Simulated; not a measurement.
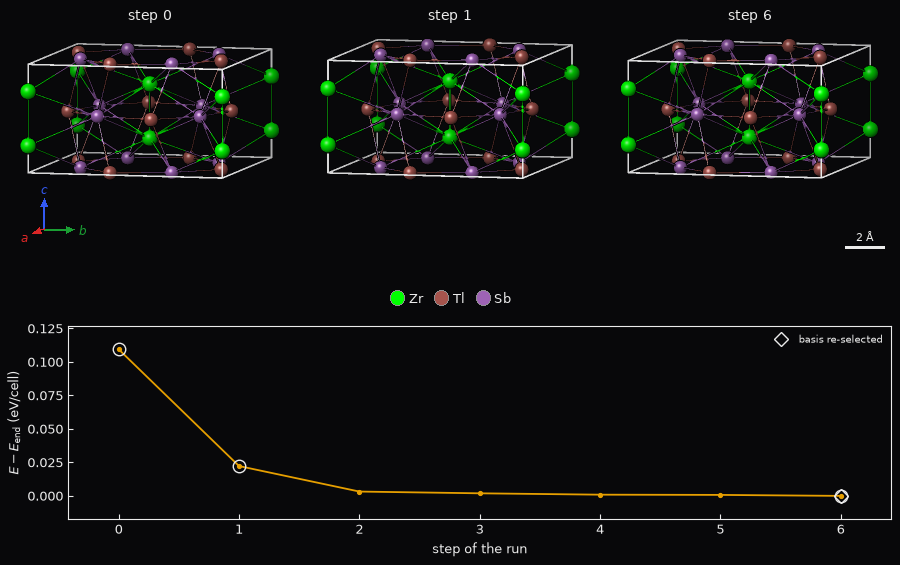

Frames of a relaxation of solid ZrTl2Sb2 (built on the CaBe2N2-140 type type), marked on the history of the run. The picture is a ball-and-stick view of the conventional cell (2 times the calculation's cell), seen slightly off an axis. Lengths and directions refer to the drawn axes.

Method: DFT, r2SCAN+rVV10, plane waves, PAW.

The input:
```yaml
crystal:
  lattice:
    - [-5.1397121525, 5.1397121525, 2.7992247403]
    - [5.1397121525, -5.1397121525, 2.7992247403]
    - [5.1397121525, 5.1397121525, -2.7992247403]
  atoms:
    - { symbol: Zr, position: [0.25, 0.25, 0.0] }
    - { symbol: Zr, position: [0.75, 0.75, 0.0] }
    - { symbol: Tl, position: [0.605633329, 0.105633329, 0.711266658] }
    - { symbol: Tl, position: [0.105633329, 0.394366671, 0.5] }
    - { symbol: Tl, position: [0.394366671, 0.894366671, 0.288733342] }
    - { symbol: Tl, position: [0.894366671, 0.605633329, 0.5] }
    - { symbol: Sb, position: [0.6917374818, 0.8082625182, 0.5] }
    - { symbol: Sb, position: [0.1917374818, 0.6917374818, 0.8834749636] }
    - { symbol: Sb, position: [0.8082625182, 0.3082625182, 0.1165250364] }
    - { symbol: Sb, position: [0.3082625182, 0.1917374818, 0.5] }
kpoints:
  mp_grid: { grid: [6, 6, 6] }
hamiltonian:
  xc: r2scan
  dispersion: rvv10
scf:
  occupations: { method: fermi_dirac, width: 0.03 }
relax:
  f_tol: 0.01
  cell: {}
  max_steps: 120
```

Run as
```bash
dft run input.yaml --threads 4 --pin off --max-ram 4608MiB --backend cpu --events-out ev --progress --plain --runs-dir out
```

### Describe the path.

After 5 accepted moves (6 points after the start) the energy has fallen by 0.109 eV per cell of the calculation. Largest force component: 0.049 eV/Å at the start, 0.001 eV/Å at the end. The pressure goes from 1.62 to 0.01 GPa. At 1 point the geometry stayed and the basis and grid were re-selected for the new cell (energy shift of 0.7 meV per cell of the calculation at most each time). The largest moves relative to the cell, 0.012 Å, are those of Sb7, Sb8, Sb9 and Sb10. Sb8 goes along [−1 −1 0]. Largest moves by element: Sb 0.012 Å, Tl 0.010 Å. Zr stays in place. The drawn cell changes as follows: a = b 10.279 → 10.220 Å (−0.6 %), c 5.598 → 5.781 Å (+3.3 %); the volume changes by +2.1 %. Near-neighbour distances that change, for instance: Zr1–Zr2 2.799 → 2.891 Å, Tl3–Sb8 3.066 → 3.138 Å, Tl3–Sb10 3.182 → 3.158 Å, Tl3–Sb9 2.946 → 2.931 Å. Among the angles between lasting bonds that change: Tl3–Sb8–Tl3 131.8° → 134.2°, Sb10–Tl6–Sb10 131.8° → 134.2°. The space group stays I4/mcm (No. 140). From step 0 to 1: volume +4.3 %, energy −87.1 meV per cell of the calculation. From step 1 to 6: Sb atoms move most (0.03 Å), volume −2.1 %, energy −22.3 meV per cell of the calculation.

| step | E − E(0), meV/atom | largest force component, eV/Å | pressure, GPa | volume, Å³/atom | note |
| --- | --- | --- | --- | --- | --- |
| 0 | 0.00 | 0.0494 | 1.62 | 29.578 |  |
| 1 | -8.71 | 0.0204 | -0.93 | 30.851 |  |
| 2 | -10.62 | 0.0241 | -0.12 | 30.306 |  |
| 3 | -10.75 | 0.0173 | 0.02 | 30.211 |  |
| 4 | -10.85 | 0.0062 | 0.06 | 30.162 |  |
| 5 | -10.87 | 0.0010 | 0.00 | 30.188 |  |
| 6 | -10.94 | 0.0010 | 0.01 | 30.188 | same geometry, new basis |

Timing: the r2SCAN+rVV10 relaxation behind this (10 atoms in its input) took 3.4 min of wall time on 4 threads of Arm Neoverse V1, with a peak memory of 2.4 GiB. The host was shared with other jobs. The program was a development build.
